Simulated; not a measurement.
BPH₃ClF₂: several calculations on one system

**1. Relaxation**

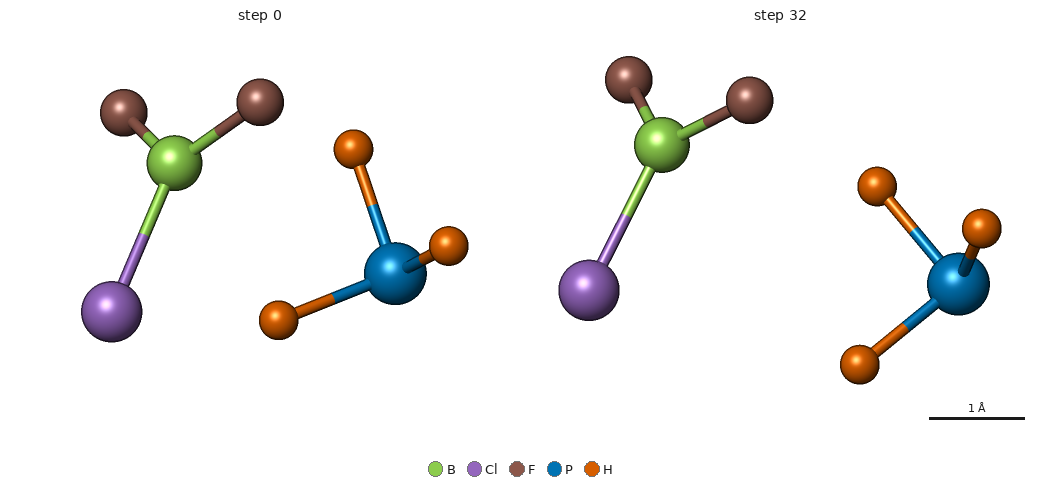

The structure of BPH3ClF2 before (left) and after (right) a relaxation, at one scale.

A ball-and-stick model, seen at a tilt.

The run was meant to prepare an end point of a later path (reaction) calculation, from a guessed geometry; whether the relaxed structure still is that end point isn't judged here.

Theory: RHF/def2-SVP. Settings: no spin polarisation; force threshold 0.03 eV/Å; at most 50 steps.

Q: Summarise the run.

A: After 25 accepted moves (32 points after the start) the energy has fallen by 0.339 eV. The largest force component goes from 1.2 to 0.0033 eV/Å. The line search rejected the trial steps at points 3, 7, 15, 16, 18, 22, 30 of the run, counted from 0. The forces were under the threshold at step 24 (counted from 0), but the run went on from there. The largest move after the best rigid fit is that of an H atom, 0.84 Å. Largest moves by element: H 0.84 Å, F 0.55 Å, P 0.52 Å, B 0.51 Å, Cl 0.50 Å. Near-neighbour distances that change, for instance: B–Cl 1.816 → 1.749 Å.

Limits of the set-up: the start holds two separate molecules, 2.3 Å apart at their closest, whose relative position is a soft coordinate and is computed without a dispersion correction; Hartree-Fock leaves out electron correlation.

**2. Relaxation**

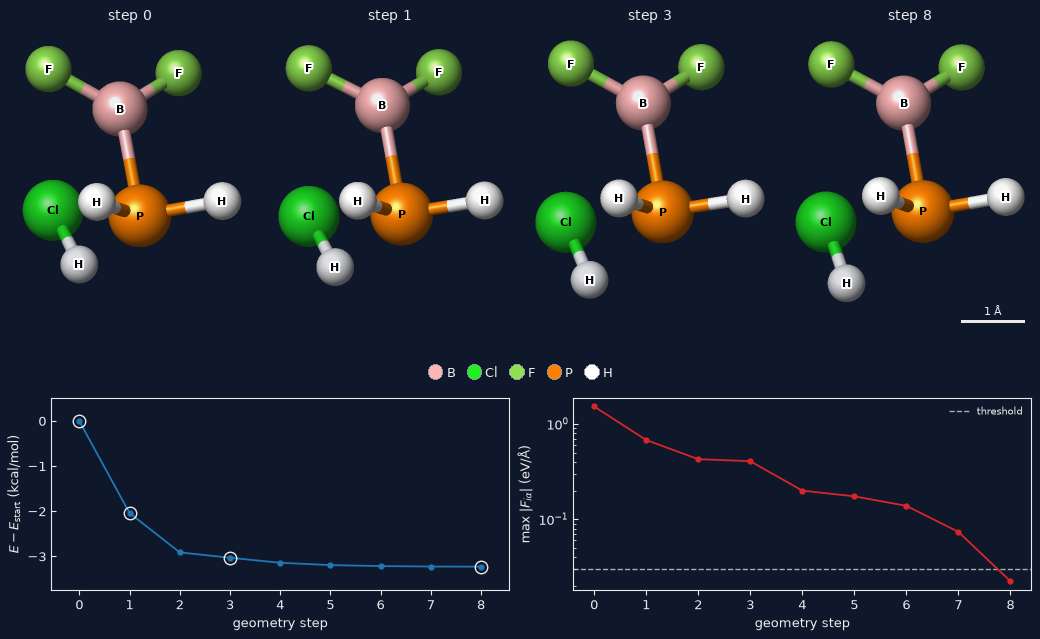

Frames of a relaxation of BPH₃ClF₂, marked on the history of the run. A ball-and-stick model, seen from a free direction.

The run was meant to prepare an end point of a later path (reaction) calculation, from a guessed geometry; whether the relaxed structure still is that end point isn't judged here.

The calculation used RHF/def2-SVP.

Input file:
```yaml
crystal:
  periodic: [false, false, false]
  atoms:
    - { symbol: B, position_ang: [0.115604, -0.55878, -0.271676] }
    - { symbol: Cl, position_ang: [-0.162572, 0.492543, 2.597585] }
    - { symbol: F, position_ang: [1.187509, 0.157789, -0.480771] }
    - { symbol: F, position_ang: [-1.033452, -0.053552, -0.636153] }
    - { symbol: P, position_ang: [0.211263, -2.313303, 0.509329] }
    - { symbol: H, position_ang: [-0.705245, -2.968054, -0.33463] }
    - { symbol: H, position_ang: [1.401041, -2.765002, -0.090738] }
    - { symbol: H, position_ang: [-0.098948, -0.82794, 2.653454] }
basis:
  gaussian: { orbitals: def2-SVP }
hamiltonian:
  xc: hf
relax:
  f_tol: 0.03
  max_steps: 50
output:
  orbitals: {}
```

Run as
```bash
dft run input.yaml --threads 1 --pin off --max-ram 2048MiB --backend cpu --events-out ev --progress --plain --runs-dir out
```

Question: What happens along the run?

Answer: The energy falls by 3.23 kcal/mol in 8 geometry steps. Largest force component: 1.5 eV/Å at the start, 0.022 eV/Å at the end. H8 moves most after the best rigid fit: 0.58 Å. By element the largest moves are H 0.58 Å, Cl 0.37 Å, B 0.18 Å, F 0.16 Å, P 0.15 Å. Near-neighbour distances that change, for instance: Cl2–H8 1.323 → 1.273 Å, B1–P5 1.923 → 1.937 Å. The run took 20 s on 1 thread of Arm Neoverse V1, with other jobs on the host, peak memory 0.18 GiB. From step 0 to 1: Cl2 moves most (0.20 Å), energy −2.04 kcal/mol. From step 1 to 3: H8 moves most (0.31 Å), energy −0.99 kcal/mol. From step 3 to 8: H8 moves most (0.12 Å), energy −0.20 kcal/mol.

```tsv
step	E − E(0), kcal/mol	largest force component, eV/Å
0	0.00	1.5196
1	-2.04	0.6773
2	-2.91	0.4262
3	-3.03	0.4063
4	-3.14	0.1996
5	-3.19	0.1740
6	-3.21	0.1382
7	-3.22	0.0737
8	-3.23	0.0224
```

Limits of the set-up: the start holds two separate molecules, 2.6 Å apart at their closest, whose relative position is a soft coordinate and is computed without a dispersion correction; Hartree-Fock leaves out electron correlation.

**3. Path**

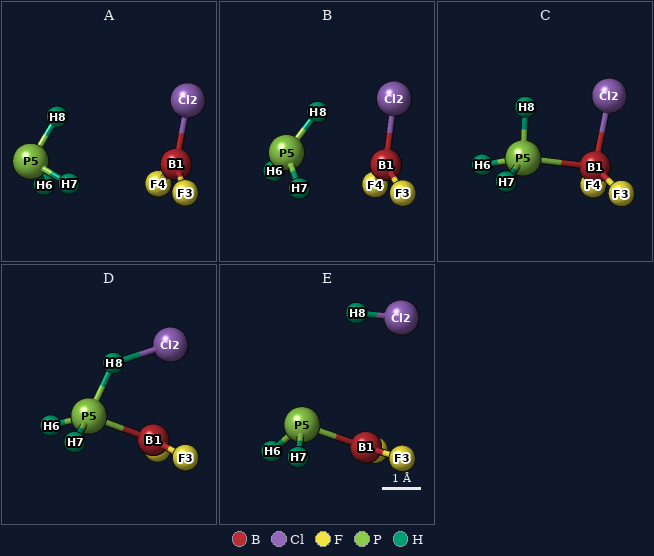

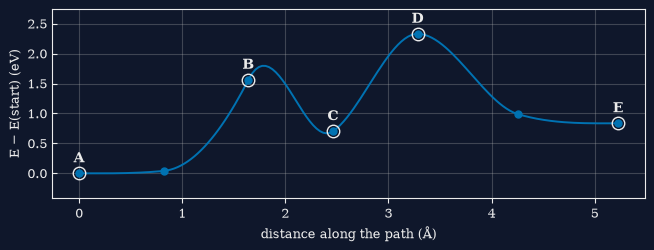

A nudged-elastic-band calculation for BPH₃ClF₂, made up at the start of BClF2 and PH3. Images are numbered from 0 (start) to 6 (end). Frames A to E are images 0, 2, 3, 4, 6. Style: ball-and-stick. Shown at a tilt.

Level of theory: RHF/def2-SVP. Settings: 5 movable images; climbing image; force threshold 0.05 eV/Å; iteration limit 60; starting path through a guess of the saddle point.

Describe the mechanism and the energy profile.

The path has more than one stage, and so few images may leave a stage unresolved. Breaking: B1–Cl2 (1.75 → 2.60 at the top → 3.61 Å), P5–H8 (1.41 → 1.57 at the top → 3.35 Å). Forming: B1–P5 (4.15 → 1.98 at the top → 1.94 Å), Cl2–H8 (3.69 → 1.72 at the top → 1.27 Å). The highest point, image 4, lies 2.33 eV above the start and 1.49 eV above the end; the end is at +0.84 eV relative to the start. The profile has 2 maxima (images 2, 4) with a dip at image 3 (+0.70 eV), so the process runs in steps. The band converged in 33 iterations. The largest component of the band force went from 8.3 to 0.035 eV/Å. The climbing image converged on the top of the path. Its vibrational analysis gives one imaginary mode (1368i cm⁻¹), as a transition state must have.

Limits of the set-up: the start holds two separate molecules, 3.3 Å apart at their closest, whose relative position is a soft coordinate and is computed without a dispersion correction; Hartree-Fock leaves out electron correlation.

The run took 4.6 min on 1 thread of Arm Neoverse V1 (shared host), peak memory 0.18 GiB.
